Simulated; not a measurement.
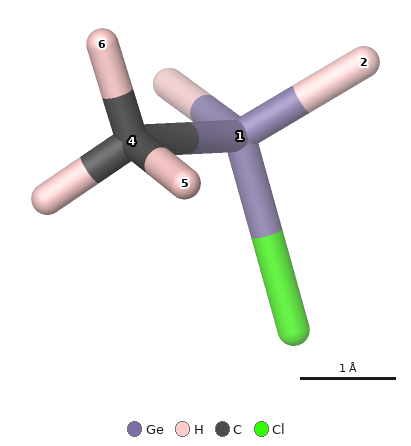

Fig. 1: The starting structure (stick view, seen at an oblique angle; atoms are numbered from 1 in the order of the input). Sticks mark near contacts.

**Nudged elastic band of CH₅ClGe**

- system: CH₅ClGe
- method: RKS PBE0-D4/def2-SVP

It belongs to a series of runs on one base structure; here: band between the two ends. Figures and captions count atoms from 1; the log counts them from 0 in places.

**Input**
```yaml
crystal:
  periodic: [false, false, false]
  atoms:
    - { symbol: Ge, position_ang: [0.186847, 0.06536, 0.163383] }
    - { symbol: H, position_ang: [-0.048061, -0.121523, 1.671675] }
    - { symbol: H, position_ang: [1.689967, 0.152698, -0.14957] }
    - { symbol: C, position_ang: [-0.807868, 1.565344, -0.560837] }
    - { symbol: H, position_ang: [-1.880812, 1.436739, -0.360857] }
    - { symbol: H, position_ang: [-0.467855, 2.503415, -0.096676] }
    - { symbol: H, position_ang: [-0.654631, 1.628775, -1.647243] }
    - { symbol: Cl, position_ang: [-0.543887, -1.737108, -0.805274] }
basis:
  gaussian: { orbitals: def2-SVP }
hamiltonian:
  xc: pbe0
  dispersion: d4
neb:
  order_check: false
  images: 5
  f_tol: 0.05
  max_iterations: 60
  final_atoms:
    - { symbol: Ge, position_ang: [-1.06407713, -0.14456006, 0.5819352] }
    - { symbol: H, position_ang: [1.61439481, -0.00742776, 1.13121834] }
    - { symbol: H, position_ang: [1.72248607, 0.41398742, 0.5038766] }
    - { symbol: C, position_ang: [-0.94532636, 1.47976079, -0.56207531] }
    - { symbol: H, position_ang: [-1.94566087, 1.62604822, -1.0083112] }
    - { symbol: H, position_ang: [-0.69928995, 2.37647916, 0.02788423] }
    - { symbol: H, position_ang: [-0.23127177, 1.36114833, -1.39059582] }
    - { symbol: Cl, position_ang: [-0.97755479, -1.6117361, -1.06933105] }
  initial_path:
    images:
      - { positions_ang: [[0.186847, 0.06536, 0.163383], [-0.048061, -0.121523, 1.671675], [1.689967, 0.152698, -0.14957], [-0.807868, 1.565344, -0.560837], [-1.880812, 1.436739, -0.360857], [-0.467855, 2.503415, -0.096676], [-0.654631, 1.628775, -1.647243], [-0.543887, -1.737108, -0.805274]] }
      - { positions_ang: [[0.12423903, 0.04368095, 0.10970898], [0.32950179, -0.07921545, 1.57273104], [1.68075518, 0.10109427, 0.08243557], [-0.84617713, 1.57649227, -0.59208003], [-1.91318569, 1.40697422, -0.53730349], [-0.61065479, 2.46508455, -0.02277271], [-0.5754923, 1.74170588, -1.6219403], [-0.71528609, -1.7621167, -0.77617807]] }
      - { positions_ang: [[0.06163106, 0.02200189, 0.05603497], [0.70706458, -0.03690789, 1.47378708], [1.67154336, 0.04949055, 0.31444115], [-0.88448626, 1.58764053, -0.62332306], [-1.94555939, 1.37720945, -0.71374997], [-0.75345457, 2.42675411, 0.05113058], [-0.49635361, 1.85463675, -1.59663761], [-0.88668517, -1.78712539, -0.74708214]] }
      - { positions_ang: [[-0.00097691, 0.00032284, 0.00236095], [1.08462737, 0.00539966, 1.37484312], [1.66233154, -0.00211318, 0.54644672], [-0.9227954, 1.5987888, -0.65456609], [-1.97793308, 1.34744467, -0.89019646], [-0.89625436, 2.38842366, 0.12503387], [-0.41721491, 1.96756763, -1.57133491], [-1.05808426, -1.81213409, -0.71798621]] }
      - { positions_ang: [[-0.35534365, -0.04797146, 0.19555237], [1.26121652, 0.00112385, 1.29363486], [1.68238305, 0.13658702, 0.53225668], [-0.93030572, 1.5591128, -0.62373583], [-1.96717568, 1.44031252, -0.92956804], [-0.83059956, 2.38444216, 0.09265066], [-0.35523386, 1.76542786, -1.51108855], [-1.0312411, -1.74533476, -0.83510116]] }
      - { positions_ang: [[-0.70971039, -0.09626576, 0.38874378], [1.43780566, -0.00315195, 1.2124266], [1.70243456, 0.27528722, 0.51806664], [-0.93781604, 1.51943679, -0.59290557], [-1.95641828, 1.53318037, -0.96893962], [-0.76494475, 2.38046066, 0.06026745], [-0.29325282, 1.5632881, -1.45084218], [-1.00439795, -1.67853543, -0.9522161]] }
      - { positions_ang: [[-1.06407713, -0.14456006, 0.5819352], [1.61439481, -0.00742776, 1.13121834], [1.72248607, 0.41398742, 0.5038766], [-0.94532636, 1.47976079, -0.56207531], [-1.94566087, 1.62604822, -1.0083112], [-0.69928995, 2.37647916, 0.02788423], [-0.23127177, 1.36114833, -1.39059582], [-0.97755479, -1.6117361, -1.06933105]] }
```

Machine: 2 threads of Arm Neoverse V2, 24 GiB of memory available, shared host.

Command:
```bash
dft run input.yaml --threads 2 --pin off --max-ram 3072MiB --backend cpu --events-out ev --progress --plain --runs-dir out
```

**Output**
```
Engine: dft, aarch64-unknown-linux-gnu
Functional definition: PBE0
  parameter a = 0.25
  parameter kappa = 0.804
  parameter beta = 0.06672455060314922
  exchange = (1 - a)*pbe_x(kappa = kappa, mu = beta*pi^2/3) + a*exact_x
  correlation = pbe_c(beta = beta)
943 factors; integrals over basis functions are off by at most 3.8e-4 eV
mean field evaluation 1: about -70132.3264 eV, gradient 4.2e1 eV
mean field evaluation 2: about -70130.6770 eV, gradient 4.7e1 eV
mean field evaluation 4: about -70136.2509 eV, gradient 7.7e-1 eV
mean field evaluation 8: about -70136.2597 eV, gradient 2.1e-2 eV
mean field -70136.25972403 eV, -2577.4600047939 hartree, gradient 2.9e-5 eV, S^2 0.000000; 0 other end points of the search recorded, 0 dependent functions left out
the calculation of the forces begins
reference -70136.25974912 eV, -2577.4600057157 hartree; 30, 30 occupied and 59, 59 virtual orbitals, 943 factors
945 factors; integrals over basis functions are off by at most 4.9e-4 eV
mean field evaluation 16: about -70126.2681 eV, gradient 5.5e1 eV
mean field -70134.85085043 eV, -2577.4082296441 hartree, gradient 8.4e-6 eV, S^2 0.000000; 0 other end points of the search recorded, 0 dependent functions left out
[... from here on the field's lines of each further geometry are left out, up to the last ...]
NEB iter   1: max|band force component| = 3.481e0 eV/Å  barrier→ = 4.2287 eV  barrier← = 2.8318 eV  Δτ_max = 0.2000 Å  (180 SCF iters)
NEB iter   2: max|band force component| = 2.731e0 eV/Å  barrier→ = 3.2210 eV  barrier← = 1.8241 eV  Δτ_max = 0.2000 Å  (141 SCF iters)
NEB iter   3: max|band force component| = 1.805e0 eV/Å  barrier→ = 2.2544 eV  barrier← = 0.8574 eV  Δτ_max = 0.2000 Å  (134 SCF iters)
NEB iter   4: max|band force component| = 9.354e-1 eV/Å  barrier→ = 2.4100 eV  barrier← = 1.0130 eV  Δτ_max = 0.1491 Å  (137 SCF iters)
NEB iter   5: max|band force component| = 1.592e0 eV/Å  barrier→ = 2.2618 eV  barrier← = 0.8649 eV  CI = image 3  Δτ_max = 0.1913 Å  (128 SCF iters)
NEB iter   6: max|band force component| = 6.883e-1 eV/Å  barrier→ = 2.6756 eV  barrier← = 1.2787 eV  CI = image 3  Δτ_max = 0.0802 Å  (132 SCF iters)
NEB iter   7: max|band force component| = 2.409e-1 eV/Å  barrier→ = 2.6474 eV  barrier← = 1.2505 eV  CI = image 3  Δτ_max = 0.0536 Å  (127 SCF iters)
NEB iter   8: max|band force component| = 7.992e-2 eV/Å  barrier→ = 2.6370 eV  barrier← = 1.2401 eV  CI = image 3  Δτ_max = 0.1842 Å  (123 SCF iters)
NEB iter   9: max|band force component| = 2.309e-1 eV/Å  barrier→ = 2.6265 eV  barrier← = 1.2295 eV  CI = image 3  Δτ_max = 0.0924 Å  (132 SCF iters)
NEB iter  10: max|band force component| = 1.782e-1 eV/Å  barrier→ = 2.6214 eV  barrier← = 1.2244 eV  CI = image 3  Δτ_max = 0.0514 Å  (121 SCF iters)
NEB iter  11: max|band force component| = 1.183e-1 eV/Å  barrier→ = 2.6181 eV  barrier← = 1.2211 eV  CI = image 3  Δτ_max = 0.0207 Å  (120 SCF iters)
NEB iter  12: max|band force component| = 7.693e-2 eV/Å  barrier→ = 2.6173 eV  barrier← = 1.2204 eV  CI = image 3  Δτ_max = 0.0100 Å  (120 SCF iters)
the calculation of the forces begins
reference -70134.84058695 eV, -2577.4078524679 hartree; 30, 30 occupied and 59, 59 virtual orbitals, 946 factors
945 factors; integrals over basis functions are off by at most 1.2e-3 eV
mean field -70133.63972544 eV, -2577.3637216216 hartree, gradient 2.1e-5 eV, S^2 0.000000; 1 other end points of the search recorded, 0 dependent functions left out
the calculation of the forces begins
reference -70133.63974958 eV, -2577.3637225087 hartree; 30, 30 occupied and 59, 59 virtual orbitals, 945 factors
NEB iter  13: max|band force component| = 2.827e-2 eV/Å  barrier→ = 2.6173 eV  barrier← = 1.2203 eV  CI = image 3  Δτ_max = 0.0000 Å  (241 SCF iters)
```

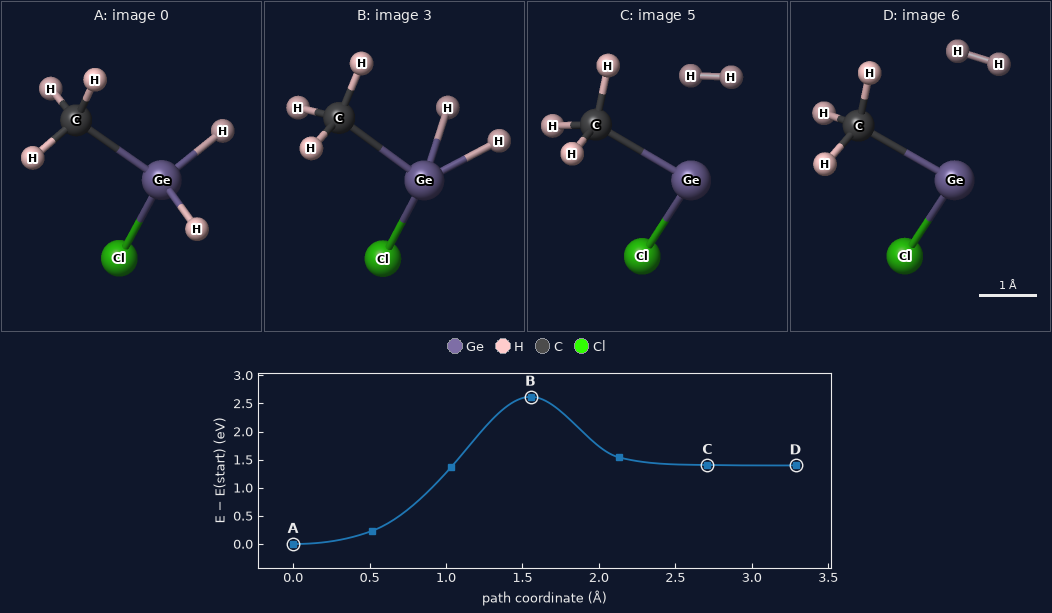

Fig. 2: Images of the last band (counted from 0; ball-and-stick, seen at a tilt) above the energy along the path; the line is a cubic interpolation that uses the forces. The highest image is number 3, 2.617 eV above the start and 1.220 eV above the end (the climbing image); the end lies 1.397 eV above the start. The path is 3.29 Å long. The band converged in 13 iterations.

```
Total energy: -70133.76546031 eV, -2577.3683422928 hartree
Atom 0 at    -0.436256    -0.069328     0.432599 Å, force     0.026127     0.001626     0.001664 eV/Å
Atom 1 at     0.821222    -0.072514     1.357631 Å, force    -0.019071     0.003254    -0.014844 eV/Å
Atom 2 at     1.270540     0.309875     0.234525 Å, force    -0.006444    -0.005131     0.002173 eV/Å
Atom 3 at    -0.876802     1.550552    -0.587551 Å, force     0.008650     0.000334     0.005959 eV/Å
Atom 4 at    -1.969697     1.650823    -0.614065 Å, force    -0.006311     0.000100    -0.001283 eV/Å
Atom 5 at    -0.445406     2.422907    -0.076523 Å, force    -0.001713    -0.004755     0.002526 eV/Å
Atom 6 at    -0.485281     1.483147    -1.609650 Å, force    -0.000959    -0.003351    -0.001834 eV/Å
Atom 7 at    -0.404621    -1.781761    -0.922365 Å, force    -0.000279     0.007923     0.005639 eV/Å
Dipole moment:    -0.025503     0.499133     0.160685 e Å
this run last wrote the band of iteration 13 to [file]
```

**The last band as extended XYZ (Å, eV, eV/Å)**
```
8
Properties=species:S:1:pos:R:3:forces:R:3 image=0 energy=-70136.38270
Ge    0.1868    0.0654    0.1634   -0.0009   0.0012  -0.0014
H    -0.0481   -0.1215    1.6717   -0.0004   0.0008  -0.0012
H     1.6900    0.1527   -0.1496   -0.0003  -0.0001   0.0000
C    -0.8079    1.5653   -0.5608   -0.0009  -0.0018  -0.0004
H    -1.8808    1.4367   -0.3609    0.0006  -0.0002   0.0002
H    -0.4679    2.5034   -0.0967    0.0009  -0.0003   0.0008
H    -0.6546    1.6288   -1.6472    0.0006  -0.0006   0.0013
Cl   -0.5439   -1.7371   -0.8053    0.0004   0.0011   0.0006
8
Properties=species:S:1:pos:R:3:forces:R:3 image=1 energy=-70136.14773
Ge    0.0561    0.0395    0.2245    0.4962   0.1059  -0.1763
H     0.2413   -0.1990    1.7239   -0.7257  -0.0767   0.2631
H     1.5163    0.2976   -0.1204    0.4158  -0.0234  -0.4129
C    -0.8693    1.5552   -0.5621    0.0445  -0.0331   0.0432
H    -1.9660    1.5931   -0.5508    0.0213  -0.1780   0.1582
H    -0.4569    2.4586   -0.0891   -0.0642   0.0702  -0.0094
H    -0.5228    1.5297   -1.6066   -0.1027   0.1020  -0.0184
Cl   -0.5249   -1.7810   -0.8049   -0.0852   0.0331   0.1525
8
Properties=species:S:1:pos:R:3:forces:R:3 image=2 energy=-70135.01040
Ge   -0.1568   -0.0011    0.3023    1.8023   0.4005  -0.8649
H     0.5821   -0.1477    1.6083   -1.4171  -0.5120   1.5094
H     1.3375    0.3280    0.0564    0.4627   0.1609  -1.2075
C    -0.9006    1.5551   -0.5807   -0.1820   0.0051   0.1135
H    -1.9876    1.6535   -0.6183   -0.1734  -0.0268   0.0804
H    -0.4466    2.4290   -0.0915   -0.0792   0.0319   0.0001
H    -0.4923    1.4769   -1.6013   -0.1298   0.0233   0.0988
Cl   -0.4620   -1.8001   -0.8605   -0.2835  -0.0829   0.2701
8
Properties=species:S:1:pos:R:3:forces:R:3 image=3 energy=-70133.76544
Ge   -0.4363   -0.0693    0.4326    0.0261   0.0016   0.0017
H     0.8212   -0.0725    1.3576   -0.0191   0.0033  -0.0148
H     1.2705    0.3099    0.2345   -0.0064  -0.0051   0.0022
C    -0.8768    1.5506   -0.5876    0.0086   0.0003   0.0060
H    -1.9697    1.6508   -0.6141   -0.0063   0.0001  -0.0013
H    -0.4454    2.4229   -0.0765   -0.0017  -0.0048   0.0025
H    -0.4853    1.4831   -1.6097   -0.0010  -0.0034  -0.0018
Cl   -0.4046   -1.7818   -0.9224   -0.0003   0.0079   0.0056
8
Properties=species:S:1:pos:R:3:forces:R:3 image=4 energy=-70134.84158
Ge   -0.7910   -0.1366    0.5360   -0.5310  -0.0919   0.1536
H     1.0986    0.0219    1.1458    0.4003   0.1567  -0.2848
H     1.3350    0.2678    0.4298    0.0994  -0.0400   0.2987
C    -0.8741    1.5162   -0.5858    0.0004  -0.0865  -0.0019
H    -1.9611    1.6994   -0.6516    0.0049   0.0575  -0.0824
H    -0.4355    2.3814   -0.0611   -0.0048  -0.0558   0.0148
H    -0.4698    1.4479   -1.6046    0.0325  -0.0537  -0.0029
Cl   -0.4284   -1.7043   -0.9939   -0.0017   0.1137  -0.0951
8
Properties=species:S:1:pos:R:3:forces:R:3 image=5 energy=-70134.97818
Ge   -1.0018   -0.1563    0.5537   -0.0173   0.0009  -0.0057
H     1.4030    0.1145    1.1931    0.0250   0.0096   0.0042
H     1.5711    0.2712    0.4630    0.0211  -0.0013   0.0048
C    -0.9359    1.4828   -0.5778   -0.0081  -0.0092   0.0030
H    -1.9875    1.7232   -0.8199    0.0016   0.0003  -0.0157
H    -0.5288    2.3380   -0.0144   -0.0097  -0.0044   0.0067
H    -0.3897    1.3516   -1.5226    0.0056  -0.0059   0.0080
Cl   -0.6567   -1.6313   -1.0605   -0.0182   0.0099  -0.0052
8
Properties=species:S:1:pos:R:3:forces:R:3 image=6 energy=-70134.98577
Ge   -1.0641   -0.1446    0.5819    0.0033   0.0012   0.0010
H     1.6144   -0.0074    1.1312   -0.0044   0.0019   0.0023
H     1.7225    0.4140    0.5039    0.0027  -0.0034  -0.0023
C    -0.9453    1.4798   -0.5621    0.0065  -0.0002   0.0061
H    -1.9457    1.6260   -1.0083    0.0003   0.0015  -0.0055
H    -0.6993    2.3765    0.0279   -0.0033  -0.0032   0.0035
H    -0.2313    1.3611   -1.3906   -0.0063  -0.0009  -0.0060
Cl   -0.9776   -1.6117   -1.0693    0.0012   0.0030   0.0009
```

**Summary**

```csv
quantity,value
outcome,converged
"highest image above the start",2.617 eV
"highest image above the end",1.220 eV
wall time,2.1 min (CPU time 4 min)
peak memory,0.2 GiB
```

**Notes**

Whether the highest image is a saddle point, and of what order, was not checked.
